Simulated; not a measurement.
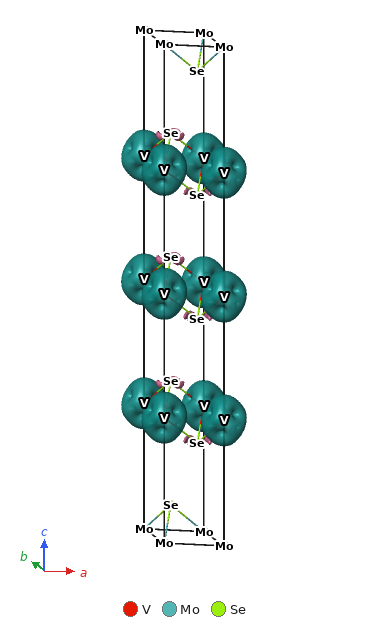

V$_{3}$MoSe$_{8}$. Isosurfaces of the magnetisation density (up minus down) at +0.015 (teal) and −0.015 e/Å³ (pink), seen slightly off an axis. Sticks mark near contacts.

Space group P-3m1; a structure generated by program, which may or may not match a known phase; spin-polarised.

Method: DFT PBE, scalar-relativistic, plane waves, PAW.

The density is the valence pseudo-density of a PAW calculation; it isn't the true density close to the nuclei.

```
V Mo Se
1.0
     3.33417    0.00000    0.00000
    -1.66708    2.88748    0.00000
     0.00000    0.00000   28.26626
V Mo Se
3 1 8
Cartesian
  0.0000 0.0000 21.1565
  0.0000 0.0000 7.1098
  0.0000 0.0000 14.1331
  0.0000 0.0000 0.0000
  1.6671 0.9625 26.5711
  1.6671 0.9625 5.5300
  1.6671 0.9625 12.5536
  1.6671 0.9625 19.5775
  0.0000 1.9250 22.7363
  0.0000 1.9250 1.6951
  0.0000 1.9250 8.6888
  0.0000 1.9250 15.7127
```

### Describe the spin distribution.

The largest spin moments sit on V: +0.6 μB (×3) in one cell of 12 atoms: parallel main moments (a ferromagnetic arrangement) in this solution. The cell of the calculation (12 atoms) carries 1.9 μB of net spin moment.

The PBE single point behind this (12 atoms in its input) needed 2.6 min of wall time on 4 threads of Intel Xeon 6975P-C (Granite Rapids), with a peak memory of 5.9 GiB. The command was `dft run input.yaml --threads 4 --pin off --max-ram 8192MiB --backend cpu --events-out ev --progress --plain --runs-dir out`. The host was shared, so the time is rough. The program was a development build.
